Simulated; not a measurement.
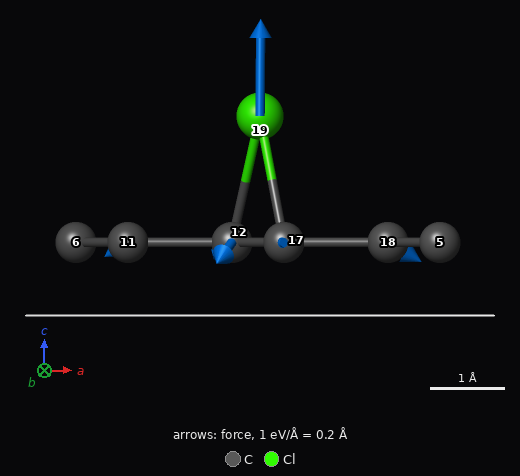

Starting geometry of a slab of composition C$_{18}$Cl with the computed forces as blue arrows. Style: ball-and-stick. Shown: the cell of the calculation, outlined in the plane, without the vacuum (origin shifted), along the b axis.

It is Cl on graphene monolayer, set down by a guess. The run was meant to prepare an end point of a later path (adatom hop) calculation, from a guessed geometry; whether the relaxed structure still is that end point isn't judged here.

These are results of DFT PBEsol, scalar-relativistic, plane waves, PAW, not measurements. (plane-wave cutoff 420 eV; k-point mesh 2 × 2 × 1; occupations fermi dirac; smearing width 0.02 eV; collinear spin; atoms relaxed in a fixed cell; force threshold 0.03 eV/Å; at most 60 steps)

> Is this structure relaxed? If not, where do the atoms go?

It isn't relaxed: the largest force vector, on the Cl atom, is 6.67 eV/Å. The final displacements follow the starting forces only in part (cosine between the two patterns 0.62). The Cl atom moves most relative to the structure's centre: 1.03 Å at 33° to the normal (+c side). Largest moves by element: Cl 1.03 Å, C 0.07 Å. The lattice vectors keep their values. Some distances before and after: C–Cl 1.919 → 2.984 Å, C–Cl 1.830 → 2.529 Å, C–Cl 2.476 → 2.984 Å, C–C 1.424 → 1.431 Å. The energy falls by 2.677 eV per cell of the calculation in 8 accepted moves (9 points after the start). The largest force component goes from 6.7 to 0.0092 eV/Å. 1 step only repeated the SCF at the same geometry. The program noted that the starting moments weren't kept.

Limits of the set-up: the k-point mesh may be coarse for a cell with partly filled bands; the periodic images lie only 7.4 Å apart, so the values are limited by the cell's size.

Time and hardware: the PBEsol relaxation behind this (19 atoms in its input) took 2 min of wall time on 2 threads of Intel Xeon Platinum 8259CL (Skylake/Cascade Lake). Launch command: `dft run input.yaml --threads 2 --pin off --max-ram 5120MiB --backend cpu --events-out ev --progress --plain --runs-dir out`. The host was shared, and the program was a development build.
